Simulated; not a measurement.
# Calculations on SiH₄ClF

Part 1: Relaxation

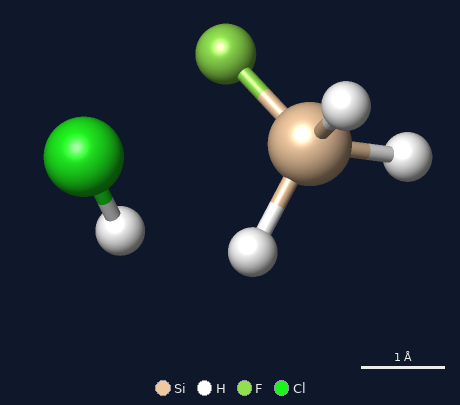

Starting structure of SiH$_{4}$ClF. Style: ball-and-stick. Shown at a tilt.

The run was meant to prepare an end point of a later path (reaction) calculation, from a guessed geometry; whether the relaxed structure still is that end point isn't judged here.

Theory: RKS PBE-D4/def2-SVP.

Input
```yaml
crystal:
  periodic: [false, false, false]
  atoms:
    - { symbol: Si, position_ang: [0.216937, 0.027814, -0.064858] }
    - { symbol: H, position_ang: [0.17045, 0.039466, 1.4125] }
    - { symbol: H, position_ang: [1.655363, -0.022077, -0.492884] }
    - { symbol: H, position_ang: [-0.458057, 1.244367, -0.615285] }
    - { symbol: F, position_ang: [-0.507588, -1.333123, -0.608454] }
    - { symbol: Cl, position_ang: [-2.79134, 0.100064, 1.375409] }
    - { symbol: H, position_ang: [-1.605665, -0.162511, 1.939472] }
basis:
  gaussian: { orbitals: def2-SVP }
hamiltonian:
  xc: pbe
  dispersion: d4
relax:
  f_tol: 0.03
  max_steps: 50
```

Run as
```bash
dft run input.yaml --threads 1 --pin off --max-ram 2048MiB --backend cpu --events-out ev --progress --plain --runs-dir out
```

### What does the optimiser find from here?

The energy falls by 0.236 eV in 15 accepted moves (16 points after the start). Largest force component: 0.95 eV/Å at the start, 0.0093 eV/Å at the end. The line search rejected the trial step at point 7 of the run, counted from 0. The atom that moves furthest after the best rigid fit is H7 (1.21 Å). Largest moves by element: H 1.21 Å, F 0.63 Å, Cl 0.41 Å, Si 0.22 Å. Among the contacts that change: Cl6–H7 1.339 → 1.306 Å, Si1–F5 1.635 → 1.660 Å, Si1–H2 1.478 → 1.497 Å. Bond angles that change, for instance: H4–Si1–F5 110.8° → 108.3°, H2–Si1–H3 108.4° → 110.8°. The run took 31 s on 1 thread of Arm Neoverse V1, with other jobs on the host, peak memory 0.13 GiB.

The structure at the end:

```xyz
7

Si    0.3672    0.1492    0.0335
H     0.7117    0.4172    1.4654
H     1.5909   -0.2252   -0.7471
H    -0.3321    1.3115   -0.6006
F    -0.6483   -1.1628   -0.0189
Cl   -2.8299    0.1279    1.7801
H    -2.1795   -0.7238    1.0335
```

The end point in the same view:

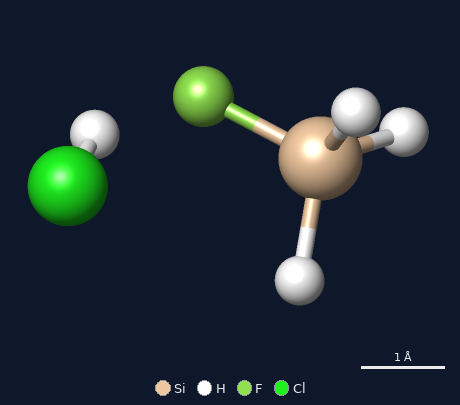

Part 2: Relaxation

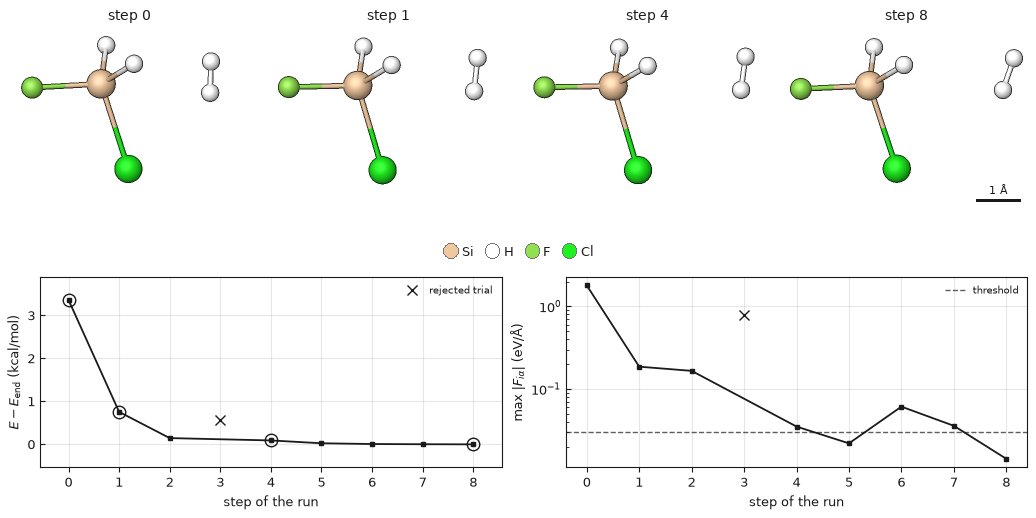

Frames of a relaxation of SiH₄ClF, marked on the history of the run. Style: ball-and-stick. Shown at a tilt.

The run was meant to prepare an end point of a later path (reaction) calculation, from a guessed geometry; whether the relaxed structure still is that end point isn't judged here.

All numbers below come from RKS PBE-D4/def2-SVP.

Input file:
```yaml
crystal:
  periodic: [false, false, false]
  atoms:
    - { symbol: Si, position_ang: [-0.486928, -0.236261, -0.288318] }
    - { symbol: H, position_ang: [0.221065, 0.764172, 2.080544] }
    - { symbol: H, position_ang: [0.658106, -0.953275, 0.346108] }
    - { symbol: H, position_ang: [-0.309965, 1.240951, -0.421715] }
    - { symbol: F, position_ang: [-0.691188, -0.855075, -1.785199] }
    - { symbol: Cl, position_ang: [-2.252104, -0.628204, 0.798449] }
    - { symbol: H, position_ang: [-0.458886, 0.561692, 2.216031] }
basis:
  gaussian: { orbitals: def2-SVP }
hamiltonian:
  xc: pbe
  dispersion: d4
relax:
  f_tol: 0.03
  max_steps: 50
```

Command:
```bash
dft run input.yaml --threads 1 --pin off --max-ram 2048MiB --backend cpu --events-out ev --progress --plain --runs-dir out
```

What happens along the run?

Answer. After 7 accepted moves (8 points after the start) the energy has fallen by 3.36 kcal/mol. Largest force component: 1.8 eV/Å at the start, 0.014 eV/Å at the end. The line search rejected the trial step at point 3 of the run, counted from 0. The forces were under the threshold at step 5 (counted from 0), but the run went on from there. H2 moves most after the best rigid fit: 0.61 Å. Largest moves by element: H 0.61 Å, Si 0.21 Å, F 0.21 Å, Cl 0.20 Å. Some distances before and after: H2–H7 0.722 → 0.769 Å, Si1–Cl6 2.110 → 2.068 Å. The run took 17 s on 1 thread of Arm Neoverse V1, with other jobs on the host, peak memory 0.13 GiB. From step 0 to 1: H2 moves most (0.19 Å), energy −2.61 kcal/mol. From step 1 to 4: H2 moves most (0.21 Å), energy −0.66 kcal/mol. From step 4 to 8: H2 moves most (0.22 Å), energy −0.09 kcal/mol.

Limits of the set-up: the start holds two separate molecules, 2.5 Å apart at their closest, whose relative position is a soft coordinate.

Part 3: Path

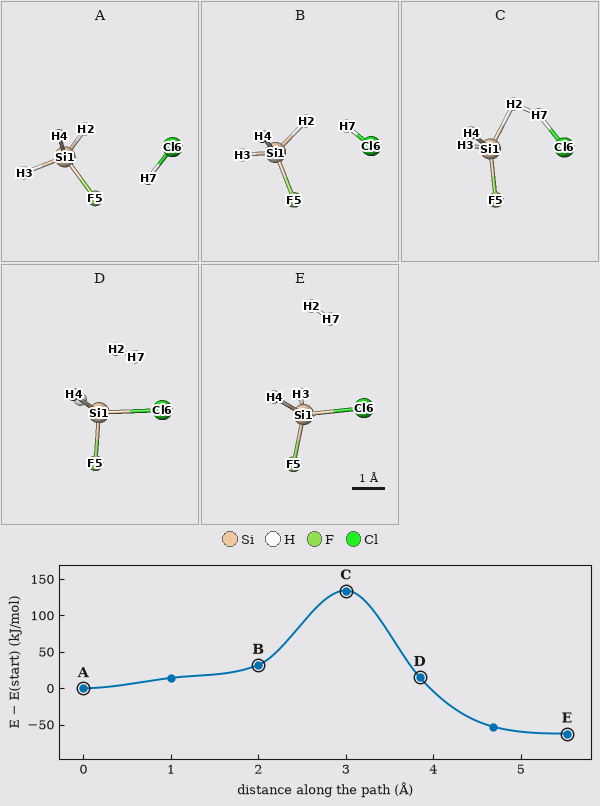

NEB run on SiH$_{4}$ClF. Images are numbered from 0 (start) to 6 (end). Frames A to E are images 0, 2, 3, 4, 6. A ball-and-stick model, seen at a tilt.

Level of theory: RKS PBE-D4/def2-SVP.

Input file:
```yaml
crystal:
  periodic: [false, false, false]
  atoms:
    - { symbol: Si, position_ang: [0.355212, 0.142494, 0.005819] }
    - { symbol: H, position_ang: [0.709054, 0.5534, 1.401152] }
    - { symbol: H, position_ang: [1.581157, -0.258827, -0.757726] }
    - { symbol: H, position_ang: [-0.394906, 1.215815, -0.720212] }
    - { symbol: F, position_ang: [-0.611866, -1.20388, 0.091255] }
    - { symbol: Cl, position_ang: [-2.814841, 0.169237, 1.800922] }
    - { symbol: H, position_ang: [-2.14371, -0.724239, 1.124688] }
basis:
  gaussian: { orbitals: def2-SVP }
hamiltonian:
  xc: pbe
  dispersion: d4
neb:
  order_check: false
  images: 5
  f_tol: 0.05
  max_iterations: 60
  final_atoms:
    - { symbol: Si, position_ang: [-0.54100342, -0.40593195, -0.43701502] }
    - { symbol: H, position_ang: [0.29757011, 1.28929958, 2.48789279] }
    - { symbol: H, position_ang: [0.69737899, -0.95471699, 0.19350576] }
    - { symbol: H, position_ang: [-0.50823808, 1.07289197, -0.64813771] }
    - { symbol: F, position_ang: [-0.73884104, -1.12552162, -1.88753992] }
    - { symbol: Cl, position_ang: [-2.1638739, -0.87670245, 0.75570415] }
    - { symbol: H, position_ang: [-0.36289265, 0.89468147, 2.48148795] }
  initial_path:
    images:
      - { positions_ang: [[0.355212, 0.142494, 0.005819], [0.709054, 0.5534, 1.401152], [1.581157, -0.258827, -0.757726], [-0.394906, 1.215815, -0.720212], [-0.611866, -1.20388, 0.091255], [-2.814841, 0.169237, 1.800922], [-2.14371, -0.724239, 1.124688]] }
      - { positions_ang: [[0.23041223, 0.08030273, -0.00278368], [0.49283529, 0.42230545, 1.52633268], [1.49903703, -0.20214638, -0.69337982], [-0.5107114, 1.17046436, -0.68197058], [-0.66607665, -1.26872539, -0.06117467], [-2.63959067, 0.12128021, 1.48212934], [-1.72580581, -0.42948098, 1.37674473]] }
      - { positions_ang: [[0.10561245, 0.01811145, -0.01138636], [0.27661657, 0.29121091, 1.65151336], [1.41691705, -0.14546577, -0.62903364], [-0.62651681, 1.12511372, -0.64372916], [-0.72028731, -1.33357078, -0.21360434], [-2.46434034, 0.07332341, 1.16333667], [-1.30790162, -0.13472296, 1.62880147]] }
      - { positions_ang: [[-0.01918732, -0.04407982, -0.01998904], [0.06039786, 0.16011636, 1.77669405], [1.33479708, -0.08878515, -0.56468745], [-0.74232221, 1.07976309, -0.60548774], [-0.77449796, -1.39841617, -0.36603402], [-2.28909001, 0.02536662, 0.84454401], [-0.88999743, 0.16003507, 1.8808582]] }
      - { positions_ang: [[-0.19312602, -0.1646972, -0.1589977], [0.13945527, 0.53651077, 2.01376029], [1.12232438, -0.3774291, -0.31195638], [-0.66429417, 1.07747271, -0.6197044], [-0.76261232, -1.30745132, -0.87320265], [-2.24735131, -0.27532307, 0.81493072], [-0.71429583, 0.4049172, 2.08106812]] }
      - { positions_ang: [[-0.36706472, -0.28531458, -0.29800636], [0.21851269, 0.91290518, 2.25082654], [0.90985168, -0.66607305, -0.05922531], [-0.58626612, 1.07518234, -0.63392105], [-0.75072668, -1.21648647, -1.38037128], [-2.20561261, -0.57601276, 0.78531743], [-0.53859424, 0.64979934, 2.28127804]] }
      - { positions_ang: [[-0.54100342, -0.40593195, -0.43701502], [0.29757011, 1.28929958, 2.48789279], [0.69737899, -0.95471699, 0.19350576], [-0.50823808, 1.07289197, -0.64813771], [-0.73884104, -1.12552162, -1.88753992], [-2.1638739, -0.87670245, 0.75570415], [-0.36289265, 0.89468147, 2.48148795]] }
```

Launched with:
```bash
dft run input.yaml --threads 1 --pin off --max-ram 2048MiB --backend cpu --events-out ev --progress --plain --runs-dir out
```

### What happens along the path, and what is the barrier?

Breaking: Cl6–H7 (1.31 → 1.57 at the top → 3.06 Å), Si1–H2 (1.50 → 1.69 at the top → 3.48 Å). Forming: H2–H7 (3.14 → 1.02 at the top → 0.77 Å), Si1–Cl6 (3.64 → 2.52 at the top → 2.07 Å). The highest point, image 3, lies 134.3 kJ/mol above the start and 196.6 kJ/mol above the end; the end is at −62.3 kJ/mol relative to the start. The band is converged. At the top, the vibrational analysis gives one imaginary mode (822i cm⁻¹), as a transition state must have.

The run took 2.1 min on 1 thread of Arm Neoverse V1, on a shared host, peak memory 0.12 GiB.
